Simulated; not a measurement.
CH$_{2}$F$_{2}$Si

The calculation's input:

```
crystal:
  periodic: [false, false, false]
  atoms:
    - {symbol: C, position_ang: [-1.517735, 0.042004, 0.770779]}
    - {symbol: F, position_ang: [-2.958946, -1.747048, 2.585765]}
    - {symbol: F, position_ang: [-1.802799, -2.866201, 0.585770]}
    - {symbol: Si, position_ang: [-2.069610, -1.460167, 1.292070]}
    - {symbol: H, position_ang: [-0.914842, 0.134765, -0.124929]}
    - {symbol: H, position_ang: [-1.755076, 0.944860, 1.321137]}
basis:
  gaussian:
    orbitals: def2-TZVPD
output: {forces: true, orbitals: {seedname: orbitals}}
hamiltonian:
  xc: pbe0
```

Run with:

```sh
dft run input.yaml --threads 1 --pin off --max-ram 2610MiB --events-out events.jsonl --progress --plain --runs-dir runs
```

Geometry: B3LYP/6-31G*.

Theory: isolated molecule in a Gaussian basis; Kohn-Sham density functional theory, functional PBE0.

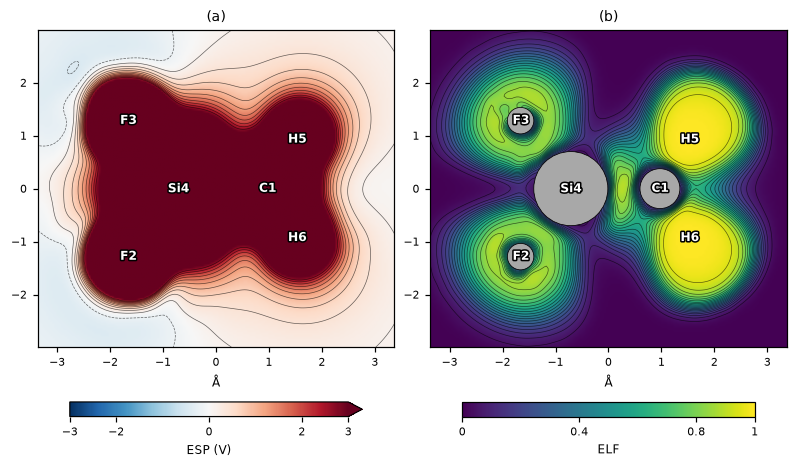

Figure 1. (a) electrostatic potential; (b) ELF on the molecular plane. Grey discs cover the atomic cores in the ELF map.

### Describe what can be read from this map.

- The plane passes through C, F, Si and H nuclei.
- Si–F (1.60 Å): the ELF peaks at about 0.85 in the valence shell of F, 0.6 Å from its nucleus, and is about 0.50 at the midpoint.
- C–Si (1.68 Å): the ELF peaks at about 0.90 between the atoms: localised, covalent bonding.
- C–H (1.08 Å): the ELF climbs to about 1 towards the hydrogen, as it does in any bond to H; an ordinary covalent bond to hydrogen.
- The ELF also peaks beside F2 and F3, away from the bonds: lone-pair regions.
- In this plane, outside the dense part of the molecule, the potential is most negative (−0.4 V) near F2 and F3.

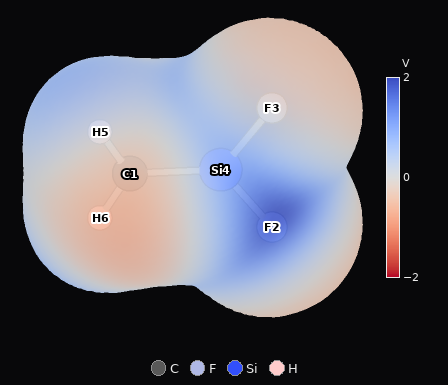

Figure 2. The molecular electrostatic potential painted on the density surface at 0.001 e/bohr³, seen at a tilt; red is negative and blue positive.

### Describe the electrostatic potential map.

The most negative region (about −0.6 V, or −14 kcal/mol for a unit charge) lies over the π face of C1, the most positive (about +1.8 V, or +42 kcal/mol for a unit charge) over Si4.

### How polar is the molecule by this calculation?

Its dipole moment is 0.21 D.

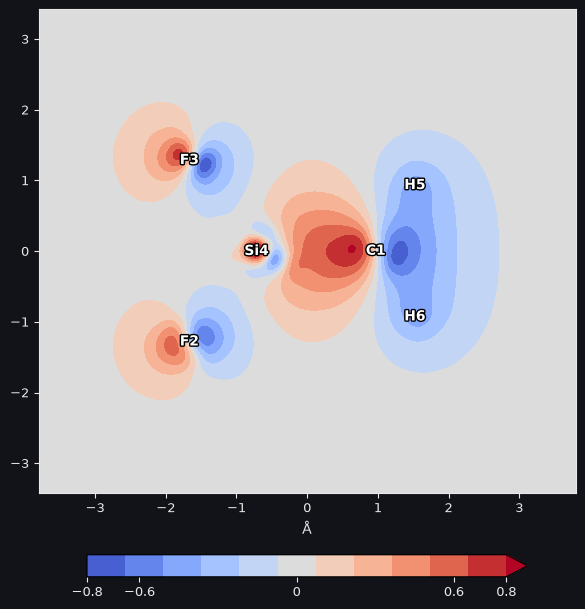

Figure 3. The HOMO−1 on the molecular plane (values in Å⁻³ᐟ²; the overall sign is arbitrary).

### Where does this orbital lie, and at what energy?

Its weight (Hirshfeld) is mainly on C1 (about 45 %), Si4 (about 25 %), H6 (about 10 %), H5 (about 10 %), F3 (about 10 %) and F2 (about 10 %); it is symmetric in the molecular plane (an in-plane orbital: σ, lone-pair or in-plane π type). Its energy is −11.38 eV.

Time and hardware: the run behind this (6 atoms in its input) took 6.3 s (wall time) on one thread of Arm Neoverse V1. The host was shared, so the time is rough. The program was a development build.
